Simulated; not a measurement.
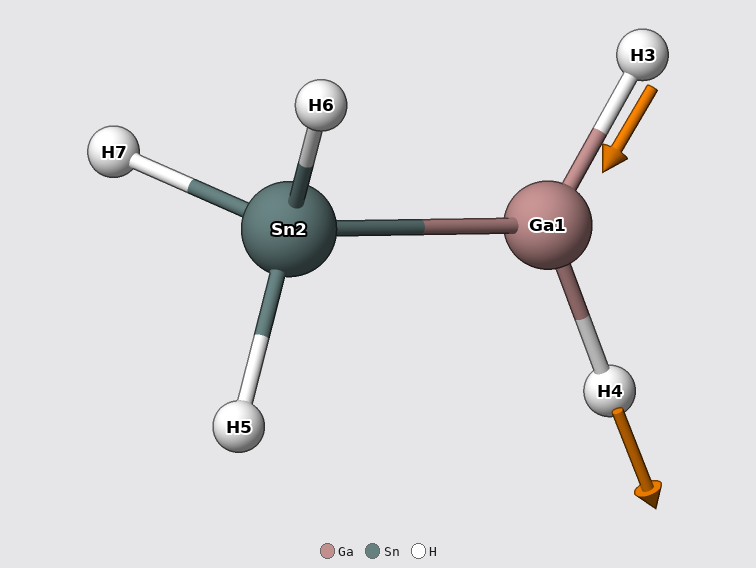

The arrows show one normal mode. Harmonic vibrations computed with RKS PBE0-D4/def2-TZVP, core potentials on Sn at a stationary point of the same level.

What kind of motion is it?

Answer. Mostly out-of-phase stretching of 2 Ga–H bonds.

At what wavenumber does it lie?

Answer. 1961 cm⁻¹; it is mode 15 of 15 counted from the lowest.

Cost: the PBE0-D4/def2-TZVP vibrational analysis behind this (7 atoms in its input) took 66 s of wall time on 2 threads of Arm Neoverse V2. The host was shared, and the program was a development build.
